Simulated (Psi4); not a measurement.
# C4H6 (SMILES C1=CCC1): B2PLYP/def2-SVP (density fitting for correlation)

Aim: the vertical singlet–triplet gap of C4H6 at B2PLYP/def2-SVP (density fitting for correlation), from 2 runs. 

The calculation is run with Psi4 1.11.

2 further runs of the same task are left out: 2 set aside as unsound or not needed.

### Step 1. Starting point

The species is C4H6 (10 atoms), meant as a singlet with charge 0. As SMILES, `C1=CCC1`. Geometry: relaxed at PBE0-D4/def2-TZVP.

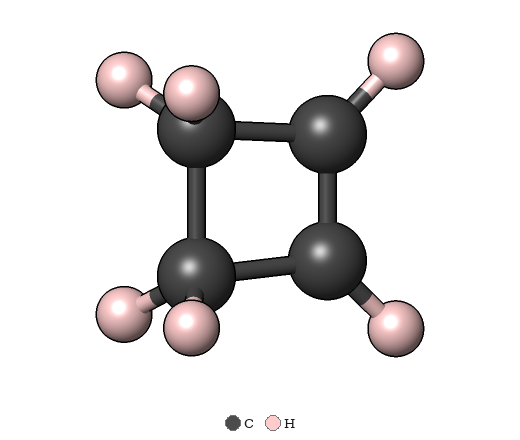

Viewed from a chosen angle; carbon dark grey, hydrogen pink.

### Step 2. The energy at B2PLYP/def2-SVP (density fitting for correlation)

Contents of run_ase.py:

```python
import numpy as np
from ase.calculators.psi4 import Psi4
from ase import Atoms

atoms = Atoms(['C', 'C', 'C', 'C', 'H', 'H', 'H', 'H', 'H', 'H'], positions=[
    [-0.330000, 1.010500, -0.386400],
    [-1.095000, 0.121800, 0.249600],
    [0.015700, -0.884200, 0.415100],
    [0.909300, 0.154000, -0.327900],
    [-0.516400, 1.994800, -0.800900],
    [-2.137500, 0.111500, 0.547000],
    [-0.118800, -1.833400, -0.110700],
    [0.317500, -1.095900, 1.444600],
    [1.737300, 0.553600, 0.264000],
    [1.301000, -0.184000, -1.291300],
])
calc = Psi4(atoms=atoms, method='b2plyp', basis='def2-SVP', memory='1600MB', num_threads=1, charge=0, multiplicity=1, label='calc')
calc.psi4.set_options({'puream': True, 'e_convergence': 1e-09, 'd_convergence': 1e-08, 'scf_type': 'pk', 'dft_radial_points': 99, 'dft_spherical_points': 590, 'num_frozen_docc': 4})
atoms.calc = calc

print(f'energy: {atoms.get_potential_energy():.6f} eV')
```

Run with:

```
$ python run_ase.py
```

calc.dat, shortened:

```text
[...]
  Running in c1 symmetry.
[...]
  Nuclear repulsion =  113.694935757934644
[...]
  Multiplicity = 1
[...]
  Nalpha       = 15
  Nbeta        = 15
[...]
    Number of basis functions: 86
[...]
   @RKS iter   1:  -155.30757408738702   -1.36441e-01   6.55639e-03 DIIS/ADIIS
[...]
   @RKS iter  11:  -155.49362766545690   -1.05160e-12   7.72451e-10 DIIS
[...]
    Orbital Energies [Eh]
    ---------------------
    Doubly Occupied:
       1A    -10.621446     2A    -10.621264     3A    -10.620211
       4A    -10.619110     5A     -0.974809     6A     -0.749512
       7A     -0.734046     8A     -0.588159     9A     -0.574227
      10A     -0.529024    11A     -0.448942    12A     -0.421115
      13A     -0.388174    14A     -0.378314    15A     -0.294532
[...]
  @RKS Final Energy:  -155.49362766545690
   => Energetics <=
    Nuclear Repulsion Energy =            113.6949357579346440
    One-Electron Energy =                -433.0212163814551332
    Two-Electron Energy =                 175.2752064593242096
    DFT Exchange-Correlation Energy =     -11.4425535012606421
    Empirical Dispersion Energy =           0.0000000000000000
    VV10 Nonlocal Energy =                  0.0000000000000000
    Total Energy =                       -155.4936276654568985
[...]
 Multipole Moments:
 ------------------------------------------------------------------------------------
     Multipole            Electronic (a.u.)      Nuclear  (a.u.)        Total (a.u.)
 ------------------------------------------------------------------------------------
 L = 1.  Multiply by 2.5417464519 to convert [e a0] to [Debye]
 Dipole X            :         -1.0750186            1.1099155            0.0348969
 Dipole Y            :          0.8519999           -0.8796648           -0.0276649
 Dipole Z            :         -0.1024802            0.1058212            0.0033410
 Magnitude           :                                                    0.0446577
[...]
```

On the terminal:

```text
energy: -4236.069663 eV
```

Run time: 21 s. Hardware: 1 thread of Intel Xeon Platinum 8375C at 2.90GHz (Ice Lake), shared host; peak memory 0.99 GiB.

### Step 3. The triplet, same level

Contents of c4h6_ase.py:

```python
import numpy as np
from ase.calculators.psi4 import Psi4
from ase import Atoms

a = Atoms(['C', 'C', 'C', 'C', 'H', 'H', 'H', 'H', 'H', 'H'], positions=[
    [-0.330000, 1.010500, -0.386400],
    [-1.095000, 0.121800, 0.249600],
    [0.015700, -0.884200, 0.415100],
    [0.909300, 0.154000, -0.327900],
    [-0.516400, 1.994800, -0.800900],
    [-2.137500, 0.111500, 0.547000],
    [-0.118800, -1.833400, -0.110700],
    [0.317500, -1.095900, 1.444600],
    [1.737300, 0.553600, 0.264000],
    [1.301000, -0.184000, -1.291300],
])
calc = Psi4(atoms=a, method='b2plyp', basis='def2-SVP', memory='1600MB', num_threads=1, charge=0, multiplicity=3, label='c4h6', reference='uks')
calc.psi4.set_options({'puream': True, 'e_convergence': 1e-09, 'd_convergence': 1e-08, 'scf_type': 'pk', 'dft_radial_points': 99, 'dft_spherical_points': 590, 'num_frozen_docc': 4, 'maxiter': 200})
a.calc = calc

print(f'energy: {a.get_potential_energy():.6f} eV')
```

Run with:

```
$ python c4h6_ase.py
```

c4h6.dat, shortened:

```text
[...]
  Running in c1 symmetry.
[...]
  Nuclear repulsion =  113.694935757934644
[...]
  Multiplicity = 3
[...]
  Nalpha       = 16
  Nbeta        = 14
[...]
    Number of basis functions: 86
[...]
   @UKS iter   1:  -155.15082969447712    2.03030e-02   6.46626e-03 DIIS/ADIIS
[...]
   @UKS iter  12:  -155.34515152192600   -5.08749e-12   4.08055e-09 DIIS
[...]
   @S^2 Observed:                2.011666264E+00
[...]
    Orbital Energies [Eh]
    ---------------------
    Alpha Occupied:
       1A    -10.621823     2A    -10.621645     3A    -10.612280
       4A    -10.611354     5A     -0.998856     6A     -0.768422
       7A     -0.743069     8A     -0.599237     9A     -0.579142
      10A     -0.548889    11A     -0.457401    12A     -0.433200
      13A     -0.391313    14A     -0.381263    15A     -0.377006
      16A     -0.145835
    Alpha Virtual:
      17A      0.120805    18A      0.154184    19A      0.155358
      20A      0.157520    21A      0.181078    22A      0.230392
      23A      0.233975    24A      0.254352    25A      0.370883
[...]
  @UKS Final Energy:  -155.34515152192600
   => Energetics <=
    Nuclear Repulsion Energy =            113.6949357579346440
    One-Electron Energy =                -432.8174152005710766
    Two-Electron Energy =                 175.2485068491540687
    DFT Exchange-Correlation Energy =     -11.4711789284436598
    Empirical Dispersion Energy =           0.0000000000000000
    VV10 Nonlocal Energy =                  0.0000000000000000
    Total Energy =                       -155.3451515219259988
[...]
 Multipole Moments:
 ------------------------------------------------------------------------------------
     Multipole            Electronic (a.u.)      Nuclear  (a.u.)        Total (a.u.)
 ------------------------------------------------------------------------------------
 L = 1.  Multiply by 2.5417464519 to convert [e a0] to [Debye]
 Dipole X            :         -1.0170587            1.1099155            0.0928568
 Dipole Y            :          0.8060665           -0.8796648           -0.0735983
 Dipole Z            :         -0.0969613            0.1058212            0.0088599
 Magnitude           :                                                    0.1188175
[...]
```

On the terminal:

```text
energy: -4231.577939 eV
```

Run time: 36 s. Hardware: 1 thread of Intel Xeon Platinum 8375C at 2.90GHz (Ice Lake), shared host; peak memory 0.99 GiB.

### Step 4. Results

Level: B2PLYP/def2-SVP (density fitting for correlation), 4 core orbitals frozen.

| quantity | value |
| --- | --- |
| singlet: total energy | -155.67269 Eh |
| singlet: HOMO energy (SCF part's orbitals) | -8.01 eV |
| singlet: LUMO energy (SCF part's orbitals) | 2.23 eV |
| singlet: HOMO–LUMO gap (SCF part's orbitals) | 10.25 eV |
| triplet: total energy | -155.50762 Eh |
| triplet: HOMO energy (SCF part's orbitals) (highest over α and β) | -3.97 eV |
| triplet: LUMO energy (SCF part's orbitals) (lowest over α and β) | -1.76 eV |
| triplet: ⟨S²⟩ | 2.012 |
| vertical energy of the triplet above the singlet | 4.492 eV |

At this shape the triplet lies 4.49 eV (104 kcal/mol) above the singlet.
